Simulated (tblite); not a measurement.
# Frequency calculation of AlClF3 (charge −1)

System: AlClF3, charge −1.
Method: GFN2-xTB harmonic vibrations, gas phase (tblite 0.8.0).

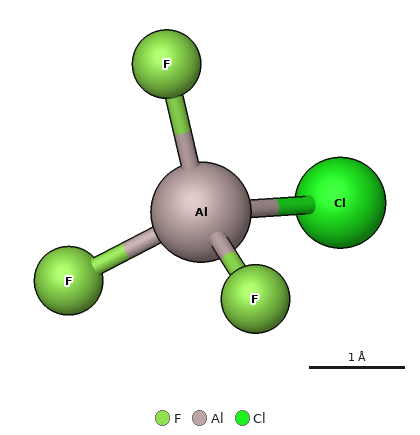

The structure (ball-and-stick view, seen at a tilt). Sticks mark near contacts.

### Input file
```
{"job": {"kind": "ir", "xc": "GFN2-xTB", "basis": "xTB"}, "charge": -1, "multiplicity": 1}
F     -0.727634    -1.457777    -0.406464
Al    -0.154683     0.034072     0.128605
F     -0.765555     1.256631    -0.857467
Cl     1.945215     0.056218     0.047817
F     -0.665379     0.286590     1.714660
```

The first line tells a small driver script what to run in tblite; the rest is the geometry in Å.

Run as:
```bash
OMP_NUM_THREADS=1 python <driver script> task.json out
```

### Log
```
mode    cm-1     km/mol
  1     130.2      0.00
  2     131.2      0.00
  3     221.8     26.65
  4     222.0     26.53
  5     231.8     63.23
  6     421.8     62.82
  7     607.5    185.93
  8     712.3    169.15
  9     713.1    169.55
ZPE 20.287  H(298)-E 39.607  G(298)-E -58.678 kJ/mol  S 329.65 J/(mol K)
```

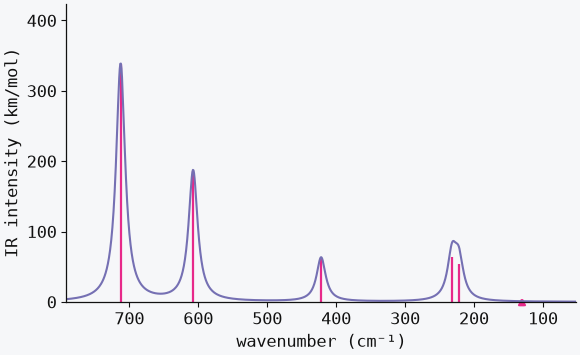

Harmonic infrared spectrum, unscaled: sticks (degenerate modes added up, dark ones marked on the axis) with a Lorentzian envelope of 16 cm⁻¹ full width, scaled to the tallest stick. 9 modes from 130 to 713 cm⁻¹, none imaginary. The strongest line is at 713 cm⁻¹ (339 km/mol). All modes, in cm⁻¹ (km/mol): 130 (0.0), 131 (0.0), 222 (27), 222 (27), 232 (63), 422 (63), 608 (186), 712 (169), 713 (170).

### Key numbers

| quantity | value |
| --- | --- |
| outcome | converged |
| total energy | −555.2679 eV |
| zero-point energy | 4.8490 kcal/mol |
| hardware | 1 CPU thread, shared host |
| peak memory | 0.59 GiB |

The GFN2-xTB harmonic vibrations run behind this (5 atoms in its input) took 0.12 s on one thread of Arm Neoverse V1. The machine was shared with other jobs, which can slow a run.
